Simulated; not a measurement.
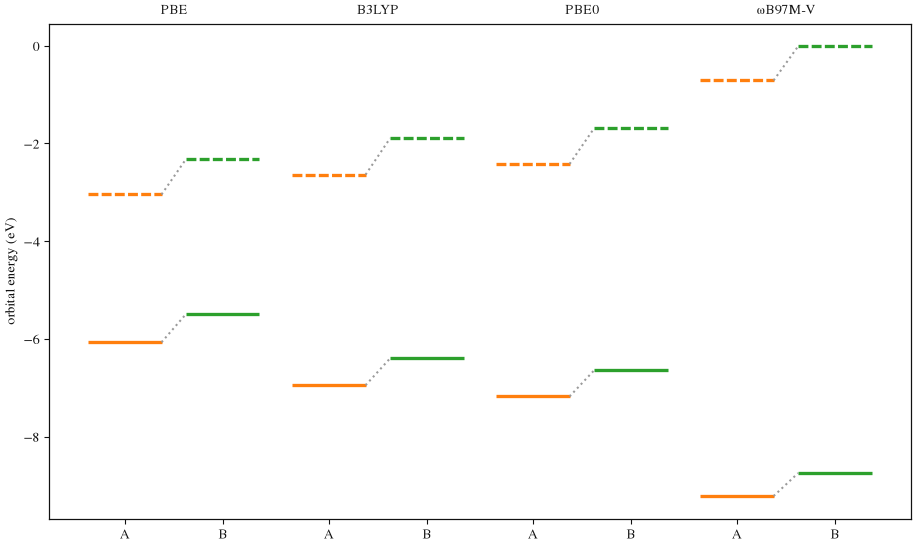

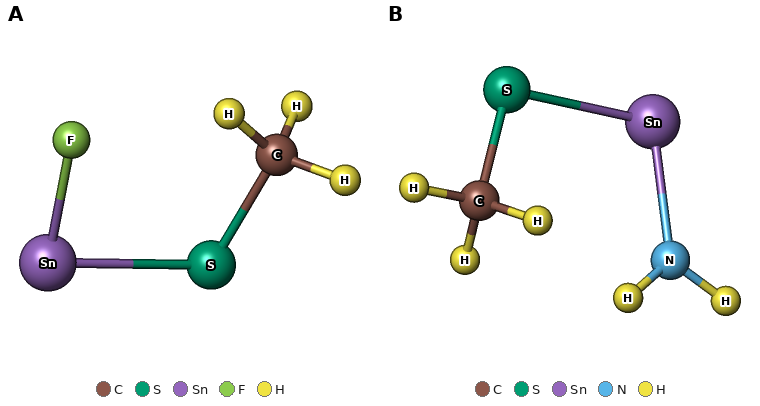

One change: A, CH₃FSSn (SMILES C[S][Sn][F]), becomes B, CH₅NSSn (SMILES C[S][Sn][NH2]). F on Sn is replaced by NH₂. HOMO (solid) and LUMO (dashed) computed in def2-TZVPP at PBE0-D4/def2-TZVP geometries, both minima by their frequencies, gas phase.

Q: What does the change do to HOMO and LUMO?

A: PBE: the HOMO rises by 0.58 eV, the LUMO rises by 0.72 eV, and the separation goes from 3.02 to 3.17 eV. B3LYP: the HOMO rises by 0.55 eV, the LUMO rises by 0.74 eV, and the separation goes from 4.31 to 4.50 eV. PBE0: the HOMO rises by 0.53 eV, the LUMO rises by 0.73 eV, and the separation goes from 4.76 to 4.95 eV. ωB97M-V: the HOMO rises by 0.47 eV, the LUMO rises by 0.70 eV, and the separation goes from 8.51 to 8.74 eV.

Q: Do the functionals agree on the effect?

A: They agree on the direction for both levels; the HOMO shift lies between 0.47 and 0.58 eV and the LUMO shift between 0.70 and 0.74 eV, while the separations themselves differ by up to 5.6 eV between functionals.

Note: core potentials past krypton; spin-orbit coupling is left out, and with Sn it can shift these values; one conformer of each flexible molecule.
